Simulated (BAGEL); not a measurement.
# SnH2Cl2 (SMILES [Cl][SnH2][Cl]), step by step

Wanted: a single-point energy (HF/x2c-SVPall), then a single-point energy (NEVPT2(2,2)/x2c-SVPall) of SnH2Cl2. 

The calculation is run with BAGEL 1.2.2.

1 further run of the same task is left out (set aside as unsound or not needed).

## (1) The molecule

SnH2Cl2 has 5 atoms, charge 0, and is taken as a singlet. As SMILES, `[Cl][SnH2][Cl]`. One bond was lengthened or shortened from a relaxed shape.

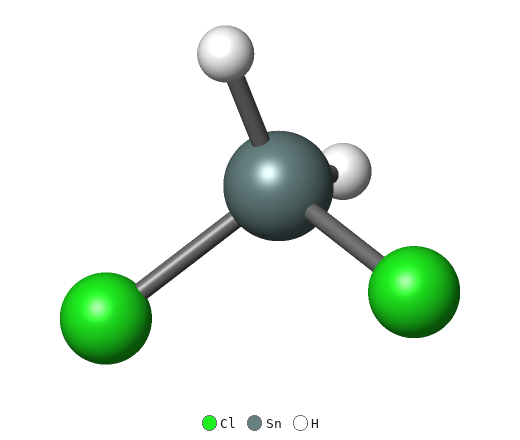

The structure, seen from a chosen angle (chlorine green, tin teal, hydrogen white).

## (2) A single-point energy at HF/x2c-SVPall (DKH2, density fitting with AutoAux) (run 1)

Input file job.json:

```json
{ "bagel": [

{
  "title": "molecule",
  "basis": "x2c-svpall.json",
  "df_basis": "x2c-svpall-autoaux.json",
  "angstrom": false,
  "dkh": true,
  "geometry": [
    { "atom": "Cl", "xyz": [ -3.07840543, -0.39273989,  2.56645406 ] },
    { "atom": "Sn", "xyz": [  0.67780319,  0.02923595,  0.35944292 ] },
    { "atom": "Cl", "xyz": [ -0.15896754,  2.67182897, -3.02789116 ] },
    { "atom": "H", "xyz": [  1.45221295, -2.84957283, -0.81351009 ] },
    { "atom": "H", "xyz": [  2.45853369,  1.29691904,  1.98307860 ] }
  ]
},
{ "title": "hf" },
{ "title": "print", "file": "orbitals.molden", "orbitals": true }

]}
```

The basis set x2c-SVPall is read from a file made from the Basis Set Exchange's data (not shown).

Run with:

```
$ BAGEL_NUM_THREADS=1 BAGEL job.json > job.out
```

Log:

```text
* using 1 threads per process

  ===============================================================
  ===============================================================

  *** Geometry ***

  { "atom" : "Cl", "xyz" : [     -3.078405,     -0.392740,      2.566454 ] },
  { "atom" : "Sn", "xyz" : [      0.677803,      0.029236,      0.359443 ] },
  { "atom" : "Cl", "xyz" : [     -0.158968,      2.671829,     -3.027891 ] },
  { "atom" : "H", "xyz" : [      1.452213,     -2.849573,     -0.813510 ] },
  { "atom" : "H", "xyz" : [      2.458534,      1.296919,      1.983079 ] },

  Number of auxiliary basis functions:      714

  Since a DF basis is specified, we compute 2- and 3-index integrals:
    o Being stored without compression. Storage requirement is 0.038 GB

  Number of basis functions:       82
  Number of electrons      :       86

    * METHOD: MOLECULE                             0.43

  *** RHF ***

  === Nuclear Repulsion ===
   475.1206467351

      * DIIS with orbital gradients will be used.

  === RHF iteration (x2c-svpall.json) ===
      0      -7094.14503744          0.00662401           0.22
      1      -7094.18805895          0.00281644           0.22
      2      -7094.19514004          0.00042575           0.22
      3      -7094.19541067          0.00007492           0.22
      4      -7094.19541976          0.00002251           0.22
      5      -7094.19542067          0.00000563           0.22
      6      -7094.19542074          0.00000134           0.22
      7      -7094.19542074          0.00000029           0.22
      8      -7094.19542074          0.00000008           0.22
      9      -7094.19542074          0.00000002           0.21
     10      -7094.19542074          0.00000001           0.21
    * SCF iteration converged.

    * Permanent dipole moment:
           (   -1.116889,     0.423095,    -0.351056) a.u.

    * METHOD: HF                                   2.93

    * METHOD: PRINT                                0.01

  ===============================================================
```

Run time: 3.6 s. Hardware: 1 thread of Arm Neoverse V2, shared host; peak memory 0.18 GiB.

## (3) The energy at NEVPT2(2,2)/x2c-SVPall (DKH2, density fitting with AutoAux) (run 2)

Input file calc.json:

```json
{ "bagel": [

{
  "title": "molecule",
  "basis": "x2c-svpall.json",
  "df_basis": "x2c-svpall-autoaux.json",
  "dkh": true,
  "geometry": [
    { "atom": "Cl", "xyz": [    -3.07840543,    -0.39273989,     2.56645406 ] },
    { "atom": "Sn", "xyz": [     0.67780319,     0.02923595,     0.35944292 ] },
    { "atom": "Cl", "xyz": [    -0.15896754,     2.67182897,    -3.02789116 ] },
    { "atom": "H", "xyz": [     1.45221295,    -2.84957283,    -0.81351009 ] },
    { "atom": "H", "xyz": [     2.45853369,     1.29691904,     1.98307860 ] }
  ]
},

{ "title": "hf" },

{ "title": "nevpt2", "nstate": 1, "nact": 2, "nclosed": 42, "active": [37, 45], "maxiter": 200, "natocc": true, "ncore": 28 },

{ "title": "print", "file": "orbitals.molden", "orbitals": true }

]}
```

The basis set x2c-SVPall is read from a file made from the Basis Set Exchange's data (not shown).

Run with:

```
$ BAGEL_NUM_THREADS=1 BAGEL calc.json > calc.out
```

Log:

```text
* using 1 threads per process

  ===============================================================
  ===============================================================

  *** Geometry ***

  { "atom" : "Cl", "xyz" : [     -3.078405,     -0.392740,      2.566454 ] },
  { "atom" : "Sn", "xyz" : [      0.677803,      0.029236,      0.359443 ] },
  { "atom" : "Cl", "xyz" : [     -0.158968,      2.671829,     -3.027891 ] },
  { "atom" : "H", "xyz" : [      1.452213,     -2.849573,     -0.813510 ] },
  { "atom" : "H", "xyz" : [      2.458534,      1.296919,      1.983079 ] },

  Number of auxiliary basis functions:      714

  Since a DF basis is specified, we compute 2- and 3-index integrals:
    o Being stored without compression. Storage requirement is 0.038 GB

  Number of basis functions:       82
  Number of electrons      :       86

    * METHOD: MOLECULE                             0.43

  *** RHF ***

  === Nuclear Repulsion ===
   475.1206467351

      * DIIS with orbital gradients will be used.

  === RHF iteration (x2c-svpall.json) ===
      0      -7094.14503744          0.00662401           0.23
      1      -7094.18805895          0.00281644           0.22
      2      -7094.19514004          0.00042575           0.22
      3      -7094.19541067          0.00007492           0.22
      4      -7094.19541976          0.00002251           0.23
      5      -7094.19542067          0.00000563           0.24
      6      -7094.19542074          0.00000134           0.23
      7      -7094.19542074          0.00000029           0.22
      8      -7094.19542074          0.00000008           0.22
      9      -7094.19542074          0.00000002           0.23
     10      -7094.19542074          0.00000001           0.23
    * SCF iteration converged.

    * Permanent dipole moment:
           (   -1.116889,     0.423095,    -0.351056) a.u.

    * METHOD: HF                                   2.99

    * freezing 28 orbitals
  ---------------------------
      CASSCF calculation
  ---------------------------

    ==== Active orbitals : =====
         Orbital 37
         Orbital 45
    ============================

    * nstate   :      1
    * nclosed  :     42
    * nact     :      2
    * nvirt    :     38
  === CASSCF iteration (x2c-svpall.json) ===

    * Using the second-order algorithm

      0  0     -7094.19570584     5.20e-05      0.06

      1  0     -7094.19606448     6.51e-05      1.12

      2  0     -7094.19799329     1.72e-04      1.05

      3  0     -7094.19920900     1.43e-04      1.00

      4  0     -7094.20382059     4.25e-04      0.98

      5  0     -7094.20771019     1.26e-03      0.95

      6  0     -7094.21062015     1.50e-04      1.04

      7  0     -7094.21068971     4.44e-05      1.07

      8  0     -7094.21069148     1.21e-05      1.08

      9  0     -7094.21069156     2.94e-06      1.05

     10  0     -7094.21069157     6.89e-07      1.07

     11  0     -7094.21069157     1.59e-07      1.02

     12  0     -7094.21069157     3.64e-08      1.00

     13  0     -7094.21069157     8.32e-09      0.89

    * Second-order optimization converged. *

     guess   0:   closed 1.                   open ..

  === FCI iteration ===

      0  0     -7094.19519291     6.73e-02      0.00
      1  0     -7094.21067399     1.76e-03      0.00
      2  0 *   -7094.21069157     5.63e-16      0.00

     * ci vector, state   0, <S^2> = 0.0000
       2.     0.9934333588
       .2    -0.1144122443

  === DF-NEVPT2 calculation ===

    * 3-index integral transformation done
    * assembly done

      NEVPT2 correlation energy:   -0.3896233861      0.09

          (+0)     -0.3231413754
          (+0)'    -0.0282475488
          (+1)     -0.0079973798
          (+1)'    -0.0067311313
          (+2)     -0.0002193735
          (-1)     -0.0137220816
          (-1)'    -0.0014892012
          (-2)     -0.0080752945

      NEVPT2 total energy:       -7094.6003149521

    * METHOD: NEVPT2                              14.41

    * METHOD: PRINT                                0.01

  ===============================================================
```

It took 18 s on 1 thread of Arm Neoverse V2, shared host; peak memory 0.21 GiB.

## (4) Outcome

| quantity | value |
| --- | --- |
| run 1, HF/x2c-SVPall: total energy | -7094.19542 Eh |
| run 1, HF/x2c-SVPall: dipole moment | 3.16 D |
| run 1, HF/x2c-SVPall: HOMO energy | -12.03 eV |
| run 1, HF/x2c-SVPall: LUMO energy | 2.70 eV |
| run 1, HF/x2c-SVPall: HOMO–LUMO gap | 14.73 eV |
| run 2, NEVPT2(2,2)/x2c-SVPall: total energy | -7094.60031 Eh |
